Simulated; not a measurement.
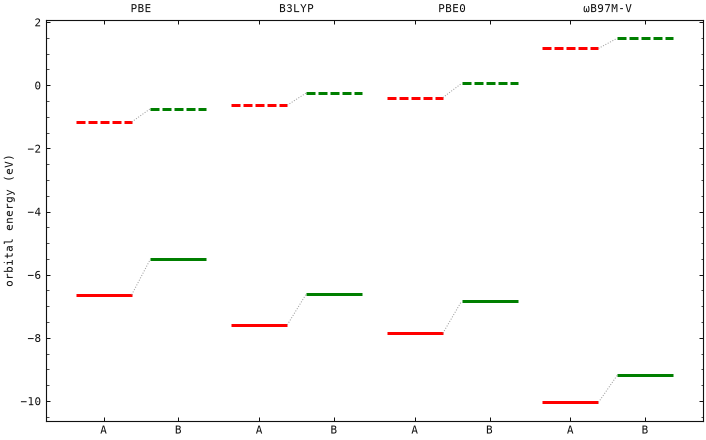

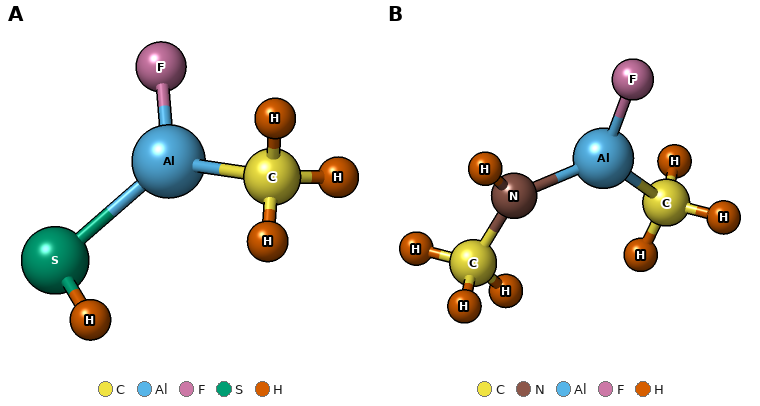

One change: A, CH₄AlFS (SMILES [CH3][Al]([F])[SH]), becomes B, C₂H₇AlFN (SMILES C[NH][Al]([CH3])[F]). SH on Al is replaced by CH₄N (bound through N). HOMO (solid) and LUMO (dashed) computed in def2-TZVPP at PBE0-D4/def2-TZVP geometries, both minima by their frequencies, gas phase. Empty levels above zero depend strongly on the basis.

Question: What does the change do to HOMO and LUMO?

Answer: PBE: the HOMO rises by 1.13 eV, the LUMO rises by 0.42 eV, and the separation goes from 5.47 to 4.77 eV. B3LYP: the HOMO rises by 0.96 eV, the LUMO rises by 0.38 eV, and the separation goes from 6.96 to 6.38 eV. PBE0: the HOMO rises by 1.01 eV, the LUMO rises by 0.45 eV, and the separation goes from 7.46 to 6.90 eV. ωB97M-V: the HOMO rises by 0.85 eV, the LUMO rises by 0.32 eV, and the separation goes from 11.21 to 10.68 eV.

Question: Do the functionals agree on the effect?

Answer: They agree on the direction for both levels; the HOMO shift lies between 0.85 and 1.13 eV and the LUMO shift between 0.32 and 0.45 eV, while the separations themselves differ by up to 5.9 eV between functionals.

Known limits of this run: one conformer of each flexible molecule.
